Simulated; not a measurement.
**Vibrations at H_i in MgS (F-43m)**

Aim: the vibrational modes that H_i brings to MgS (F-43m) at charge +1. Model: a cell of 32 host atoms with 1 H put in, relaxed beforehand.

Calculated with an electronic-structure code; plane-wave PAW DFT, PBEsol; finite-displacement force constants among the atoms nearest to a defect, the others at rest.

### 1. The starting structure

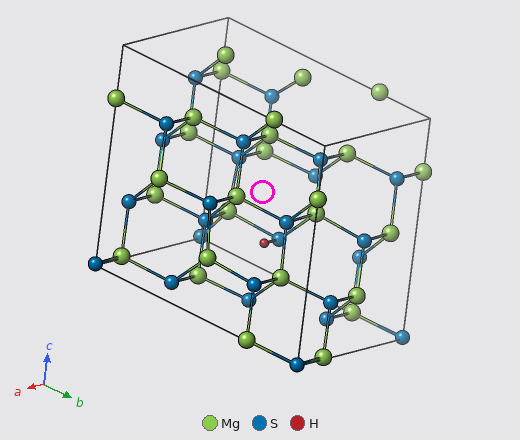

Start, viewed slightly off an axis; magnesium green, sulfur blue, hydrogen red. A ring marks the centre wherever it is empty. Bonds to atoms that aren't drawn are left out. Some periodic images of atoms are drawn too.

The cell holds 33 atoms: 16 Mg, 16 S and 1 H. Its edges and angles: a = 9.789 Å, b = 9.789 Å, c = 9.789 Å, α = 109.5°, β = 109.5°, γ = 109.5°. It derives from MgS (space group F-43m). Nearest the centre at fractional (0.250, 0.250, 0.250): H33 at 2.23 Å, Mg10 at 2.44 Å, Mg1 at 2.50 Å, Mg7 at 2.50 Å, Mg6 at 2.52 Å, S18 at 2.59 Å, S21 at 2.80 Å, S27 at 2.80 Å. The cell carries charge +1.

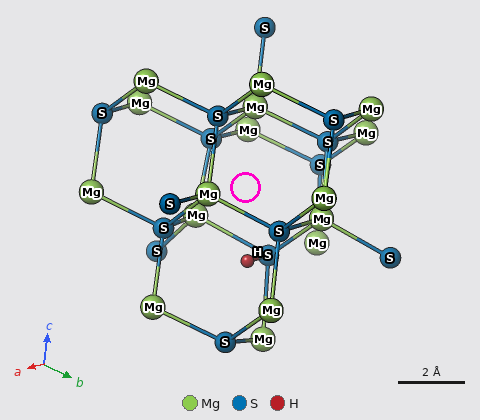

The atoms within 5 Å of the centre. A ring marks the centre wherever it is empty.

The cell's shortest repeat is 9.8 Å.

### 2. Vibrational modes, charge +1

Displacing only the atoms next to the defect is far cheaper than the whole cell and serves for modes that stay there; each atom costs up to six self-consistent solves.

The 5 atoms nearest to the defect's light atom are displaced in turn, the others stay at rest.

Input file phon.qp1/input.yaml:

```yaml
crystal:
  lattice:
    - [-5.6515324, 5.6515324, -5.6515324]
    - [5.6515324, 5.6515324, 5.6515324]
    - [5.6515324, -5.6515324, -5.6515324]
  atoms:
    - { symbol: Mg, position: [0.00018558288, -0.02017249704, 0.00846838419] }
    - { symbol: Mg, position: [4.0955e-06, 0.25009030418, 0.73806752997] }
    - { symbol: Mg, position: [0.00356077615, 0.50378259659, 0.51042438385] }
    - { symbol: Mg, position: [0.00356429795, 0.75212417467, 0.26210262414] }
    - { symbol: Mg, position: [0.24964050373, -0.00371379965, 0.75463764738] }
    - { symbol: Mg, position: [0.2529860249, 0.25011199817, 0.50857738478] }
    - { symbol: Mg, position: [0.27042693213, 0.52041915253, 0.27880089733] }
    - { symbol: Mg, position: [0.252980518, 0.75017540806, 0.00841764893] }
    - { symbol: Mg, position: [0.50151483869, 0.00174642204, 0.50637679198] }
    - { symbol: Mg, position: [0.5034709923, 0.25008811001, 0.26221945815] }
    - { symbol: Mg, position: [0.50343955804, 0.50391032141, 0.00844259352] }
    - { symbol: Mg, position: [0.50158610729, 0.74811113088, 0.76011310737] }
    - { symbol: Mg, position: [0.7499098708, -0.00356898691, 0.25674570483] }
    - { symbol: Mg, position: [0.7125235429, 0.25013907794, 0.0083809338] }
    - { symbol: Mg, position: [0.74988587624, 0.49849310038, 0.75474228707] }
    - { symbol: Mg, position: [0.75286309385, 0.75000429403, 0.50831739073] }
    - { symbol: S, position: [0.00142241375, 0.00019001866, 0.26096245984] }
    - { symbol: S, position: [0.03407225415, 0.25005534716, 0.00846419965] }
    - { symbol: S, position: [0.0013596202, 0.50261133109, 0.75846742053] }
    - { symbol: S, position: [0.00098142725, 0.749772281, 0.50808593732] }
    - { symbol: S, position: [0.25525418184, 0.00138623473, 0.00843987303] }
    - { symbol: S, position: [0.25514855369, 0.25009456269, 0.75978610937] }
    - { symbol: S, position: [0.25133834155, 0.50004923282, 0.51092518966] }
    - { symbol: S, position: [0.25129520345, 0.75250197239, 0.25834205342] }
    - { symbol: S, position: [0.50150598374, -0.00325465806, 0.75504801408] }
    - { symbol: S, position: [0.50132923425, 0.25011647933, 0.5087694913] }
    - { symbol: S, position: [0.50385949222, 0.49876166187, 0.25710943074] }
    - { symbol: S, position: [0.5013401568, 0.75043910064, 0.00843090213] }
    - { symbol: S, position: [0.74883090468, -0.00242447677, 0.50593624907] }
    - { symbol: S, position: [0.75490155641, 0.25010366677, 0.26174262108] }
    - { symbol: S, position: [0.75485290569, 0.50349746534, 0.00840705242] }
    - { symbol: S, position: [0.74891798993, 0.74772925745, 0.75594448207] }
    - { symbol: H, position: [0.17475073908, 0.25055263211, 0.00828434692] }
  host:
    repeats: [1, 1, 1]
    atoms:
      - { symbol: Mg, position: [0.0, 0.0, 0.0] }
      - { symbol: Mg, position: [0.0, 0.25, 0.75] }
      # ... 30 more atoms of the perfect host
total_charge: 1
basis:
  ecutwfc: 420
  xc_grid: 2
hamiltonian:
  xc: pbesol
kpoints:
  mp_grid: { grid: [1, 1, 1] }
scf:
  occupations: { method: fermi_dirac, width: 0.01 }
  max_iter: 100
output: {}
checkpoint:
  read: "../qp1.relax_smeared.run"
  write: "../phon.qp1.run"
  compress: false
  write_wavefunctions: false
  write_every: 100000
phonons:
  supercell: [1, 1, 1]
  displaced_sites: [0, 1, 6, 17, 32]
```

Started as:

```
$ dft run input.yaml --threads 4 --pin off --max-ram 7536MiB --backend cpu --events-out ev --progress --plain --runs-dir out
```

Numbers of over 12 decimals in the logs are rounded to 6 here.

Log:

```text
[... repeated set-up lines and file paths are left out, and long positions are rounded to six places ...]
Engine: dft, x86_64-unknown-linux-gnu
Pseudopotentials: kind: paw
Pseudopotential: Mg, paw, valence charge 10, recommended cutoff 420 eV (normal), Mg.paw
Pseudopotential: S, paw, valence charge 6, recommended cutoff 420 eV (normal), S.paw
Pseudopotential: H, paw, valence charge 1, recommended cutoff 420 eV (normal), H.paw
Functional definition: PBEsol
  exchange = pbesol_x
  correlation = pbesol_c
Crystal: 33 atoms, lattice volume = 722.036 Å³
Basis set: ecut = 420 eV, 14171 PW (Γ), exchange–correlation on 144×144×144 points (8 copies of the dense FFT grid, shifted against one another)
Bands: 161, of which v1, the nominal top of the filled ones, is band 128 counted from 1 (127 counted from 0)
Symmetry: 1 space group operations
k-points: 1
Non-local potential: Mg, projectors of the file, l = 0: 3, l = 1: 2, l = 2: 1
Non-local potential: S, projectors of the file, l = 0: 2, l = 1: 2, l = 2: 2
Non-local potential: H, projectors of the file, l = 0: 2, l = 1: 1
PAW form: soft (Blöchl's): semilocal exchange-correlation on the pseudo side does not see the compensation charge
PAW frozen core: Mg, regenerated for the run's functional, and the local potential with it (the file was generated under x = pbe(κ = 0.804, μ = 0.219515), c = pbe(β = 0.066725))
PAW frozen core: S, regenerated for the run's functional, and the local potential with it (the file was generated under x = pbe(κ = 0.804, μ = 0.219515), c = pbe(β = 0.066725))
PAW one-centre angular grid: Mg, 110 points (default); XC on 64 Gauss nodes
PAW one-centre angular grid: S, 110 points (default); XC on 64 Gauss nodes
PAW one-centre angular grid: H, 110 points (default); XC on 64 Gauss nodes
Initial density: read from a saved state, or passed on in memory by an earlier SCF of this step, an earlier step, the calling program or the single point that the run made first
Initial wavefunctions: those read from a saved state, or passed on in memory by an earlier step or the calling program
Functional: x = pbesol(κ = 0.804, μ = 0.123457), c = pbesol(β = 0.046)
iter 1 solved again at ethr=5.55e-12 eV; its pass at ethr=3.10e-3 eV (dr2=1.42e-8 eV) is discarded
SCF iter   1: F=—  HF=-44814.951738 eV  |F-HF|=—  |Δ(HF+E_count)|=         —  Δρ=1.07e-6  dr2=1.40e-8  ethr=5.55e-12  ⟨swp⟩=2.0  Hψ=452  notcnv=0
preconditioner: auto → Resta (q_TF=auto, 2.295 Å⁻¹)  ε∞=3.5  [insulator: Δε(μ)=3.242 eV  Ē_g=9.795 eV  σ=0.010 eV  W_gap=1.00  n_scr=140 (ndim 8)  ℏωp=15.6 eV  f_vac=0.024  D(μ)=0.00/eV (n_scr^D=0)  ε∞_Penn≈3.5]
SCF iter   2: F=—  HF=-44814.951738 eV  |F-HF|=—  |Δ(HF+E_count)|=   2.93e-9  Δρ=6.19e-7  dr2=5.50e-9  ethr=5.47e-12  ⟨swp⟩=2.0  Hψ=195  notcnv=0
SCF iter   3: F=—  HF=-44814.951738 eV  |F-HF|=—  |Δ(HF+E_count)|=   3.59e-9  Δρ=1.91e-7  dr2=5.52e-10  ethr=2.15e-12  ⟨swp⟩=2.0  Hψ=221  notcnv=0
SCF iter   4: F=-44814.951738 eV  HF=-44814.951738 eV  |F-HF|=0.00e0  |Δ(HF+E_count)|=  3.49e-10  Δρ=4.64e-8  dr2=2.01e-11  ethr=1.00e-12  ⟨swp⟩=3.0  Hψ=608  notcnv=0
SCF 1 converged in 4 iterations: F = -44814.951738 eV  dr2 = 2.01e-11
[...]
SCF 2 converged in 7 iterations: F = -44814.951721 eV  dr2 = 2.29e-12
[...]
SCF 3 converged in 4 iterations: F = -44814.951714 eV  dr2 = 1.78e-12
[...]
SCF 4 converged in 7 iterations: F = -44814.951712 eV  dr2 = 2.77e-12
[...]
SCF 5 converged in 4 iterations: F = -44814.951724 eV  dr2 = 1.62e-12
[...]
SCF 6 converged in 7 iterations: F = -44814.951709 eV  dr2 = 2.60e-12
[...]
SCF 7 converged in 4 iterations: F = -44814.951722 eV  dr2 = 2.00e-12
[...]
SCF 8 converged in 7 iterations: F = -44814.951720 eV  dr2 = 2.81e-12
[...]
SCF 9 converged in 4 iterations: F = -44814.951715 eV  dr2 = 1.66e-12
[...]
SCF 10 converged in 7 iterations: F = -44814.951722 eV  dr2 = 2.92e-12
[...]
SCF 11 converged in 4 iterations: F = -44814.951709 eV  dr2 = 2.01e-12
[...]
SCF 12 converged in 7 iterations: F = -44814.951720 eV  dr2 = 2.62e-12
[...]
SCF 13 converged in 4 iterations: F = -44814.951715 eV  dr2 = 1.67e-12
[...]
SCF 14 converged in 7 iterations: F = -44814.951702 eV  dr2 = 2.95e-12
[...]
SCF 27 converged in 4 iterations: F = -44814.951720 eV  dr2 = 1.93e-12
[...]
SCF 28 converged in 7 iterations: F = -44814.951712 eV  dr2 = 2.68e-12
[...]
SCF 29 converged in 4 iterations: F = -44814.951724 eV  dr2 = 1.58e-12
[...]
SCF 30 converged in 7 iterations: F = -44814.951723 eV  dr2 = 2.70e-12
[...]
SCF 31 converged in 4 iterations: F = -44814.951713 eV  dr2 = 1.76e-12
SCF converged after 4 iterations
Free energy (F): -44814.951738 eV
Harris-Foulkes:  -44814.951738 eV  (|F-HF|=0.00e0)
Internal energy: -44814.951738 eV  (E = F + TS)
E sigma→0 (E₀):  -44814.951738 eV
Fermi energy:    4.793792 eV
--- Per-component energies (eV) ---
  E_band       = -5887.458452
  E_kinetic    = 2951.393566
  E_local      = -30161.927633  (includes V_loc(G=0)·N_el)
  E_nonlocal   = 1991.161412
  E_hartree    = 10925.365498
  E_xc         = -2011.656023
  E_vxc        = -2012.485807  (∫ρ·V_xc dr)
  E_paw        = -13846.726589  (= ΣΔE_a)
  E_vpaw       = -506.329840  (= ΣTr[D̂ρ^β])
  E_aug_tail   = -0.001106  (compensation charges beyond the density's cutoff)
  E_ewald      = -14664.493848
  E_core_change = 1.932985  (= ΣΔE_core)
  E_smearing   = -0.000000  (= −TS)
  E_closure    = -0.000000  (closes the sum)
  E_deformation_potential = 10.574905  (in the stress; not in F)
  Σ components = -44814.951738   (vs F -44814.951738, Δ=0.00e0)
--- Forces (eV/Å), atoms counted from 1 ---
  atom   1  Mg     0.00093240     0.00244455     0.00102729
  atom   2  Mg     0.00138883    -0.00235008    -0.00264160
  [... 3 atoms left out ...]
  atom   6  Mg    -0.00005313     0.00010642     0.00007328
  atom   7  Mg    -0.00168723    -0.00244663     0.00196688
  [... 2 atoms left out ...]
  atom  10  Mg     0.00037888    -0.00066323    -0.00023458
  [... 6 atoms left out ...]
  atom  17  S     -0.00013854    -0.00041181     0.00051925
  atom  18  S     -0.00148834     0.00388908    -0.00060958
  [... 2 atoms left out ...]
  atom  21  S     -0.00112359    -0.00018020    -0.00107767
  [... 1 atom left out ...]
  atom  23  S      0.00037801     0.00012483     0.00024400
  [... 3 atoms left out ...]
  atom  27  S     -0.00007857     0.00188027    -0.00167151
  [... 5 atoms left out ...]
  atom  33  H      0.00340874    -0.00468112     0.00340195
  max |Σ_I F_I| component: 4.72e-7 eV/Å
--- Band table (eV) ---
  k-point 0: bands = ["-70.7592", "-70.3523", "-70.3514", "-70.3498", [... 153 left out ...] "10.0023", "10.0027", "10.2175", "10.7640"]
--- Phonons: 30 displaced members + reference (amplitude 0.0025 Å, Σ member SCF iterations 165) ---
  symmetry images taken by strict's conditions (phonons.symmetry_images: auto; settled by no image being taken that strict refuses)
  force constants formed among 5 of 33 sites (Mg 0, Mg 1, Mg 6, S 17, H 32); the other 28 at rest. The modes move the named sites alone.
  the frequencies, the zero-point energy and the sums are of the block with the acoustic sum rule laid on its rows. Row sums over every site: 2.6e-4 eV/Å² at the most
  transpose residual: 5.3e-5 eV/Å²
  largest component of a force at the reference: 4.7e-3 eV/Å on a named site, 1.9e-3 eV/Å on a site at rest
  frequencies among the named sites at Γ of the cell (cm⁻¹): 129.88 130.32 130.39 241.11 242.92 257.23 257.52 257.95 299.72 300.53 303.77 303.90 377.74 378.68 2404.00
  unstable modes among the named sites: 0
  frequencies as built, with no sum rule (cm⁻¹): 129.88 130.32 130.39 241.11 242.91 257.23 257.52 257.95 299.72 300.53 303.77 303.90 377.74 378.67 2404.00
  zero-point energy: 0.372924 eV/cell   skipped modes (ω ≤ 0): 0
  not written: the harmonic force-constant file, the file of eigenvectors (these modes' are written with the force constants), the density of states and the dispersion, which are of every site
```

Wall time 41 s (4 threads of AMD EPYC 9R14 (Zen 4), shared host); peak memory 0.85 GiB; 2.4 min of CPU time.

Frequencies (cm⁻¹): 130, 130, 130, 241, 243, 257, 258, 258, 300, 301, 304, 304, 378, 379, 2404.

The highest modes, neighbours within 0.3 cm⁻¹ together, with the atoms that hold the largest share of the mass-weighted motion:

```csv
mode (cm⁻¹),modes,mostly on,share
2404,1,H33,0.97
379,1,H33,0.67
378,1,H33,0.66
304,2,3 Mg atoms,0.98
301,1,3 Mg atoms,1.00
300,1,3 Mg atoms,1.00
258,1,Mg1,0.77
257,2,2 Mg atoms,0.76
243,1,3 Mg atoms,0.53
241,1,3 Mg atoms,0.52
```

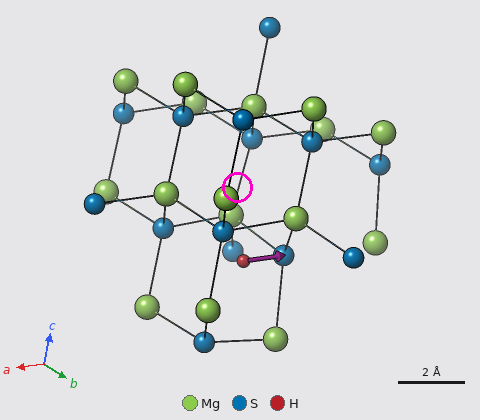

Displacements in the mode at 2404 cm⁻¹; arrows are exaggerated. A ring marks the centre wherever it is empty.

The same force constants with one atom's mass changed (harmonic; one of equivalent atoms and modes; a selection: the three modes with most weight on each atom were tried, and rows pass where the shift fits the atom's share). 0.113 u is the muon, whose zero-point motion makes the harmonic value poor.

```csv
atom,mass (u),new mass (u),mode (cm⁻¹),with the new mass (cm⁻¹),old over new
H33,1.008,0.113,2404,7074,0.340
H33,1.008,2.014,2404,1725,1.393
H33,1.008,2.014,379,323,1.173
H33,1.008,3.016,2404,1430,1.681
Mg2,24.305,25.983,300,297,1.011
Mg2,24.305,25.983,257,251,1.026
S18,32.060,33.968,130,128,1.016
S18,32.060,33.968,130,126,1.029
```

### 3. Outcome

| Quantity | Value |
| --- | --- |
| atoms displaced | 5 |
| highest modes | 2404, 379, 378, 304 (2 modes) cm⁻¹ |
| highest mode lies on | H33, share 0.97 |

The highest mode among the displaced atoms lies at 2404 cm⁻¹, with a share of 0.97 on H33. More than 3 % above the host's highest zone-centre mode (423 cm⁻¹, from a linear-response run of the host's unit cell, which may be at another functional or a lower cutoff, so it is good to some per cent) lie 2404 cm⁻¹ (H33). A mode above the host's spectrum can't spread into the crystal, and holding atoms can only lower the highest mode, so that one is local unless the host has higher modes off the zone centre. In the relaxed cell the nearest neighbours of H33 are S18 at 1.38 Å, Mg2 at 2.63 Å and Mg7 at 2.63 Å. Deuterium moves the 2404 cm⁻¹ mode to 1725 cm⁻¹, a ratio of 1.393 against √2 = 1.414 for a hydrogen on a fixed wall. These values are harmonic: anharmonicity lowers a free stretch of hydrogen by some per cent, and for hydrogen in a short hydrogen bond or a bridge it is much larger. Limits: harmonic modes at zero temperature, the far atoms held, one cell of 33 atoms sampled at the zone centre, and PBEsol's own bond lengths, which move frequencies by a few per cent.

[Logs are printed without paths, hosts, clocks, repeated set-up lines and the standing remarks that a program may print on its own settings, such as how far it seeks lower states.]

[Hosts, paths, dates, database ids (printed as entryN), source tags and the programs' standing remarks are cut or masked in the printed files.]

[For some hosts the program warned that the k-mesh of the response run may be too coarse for force constants and the static dielectric constant; such warnings are not shown here.]
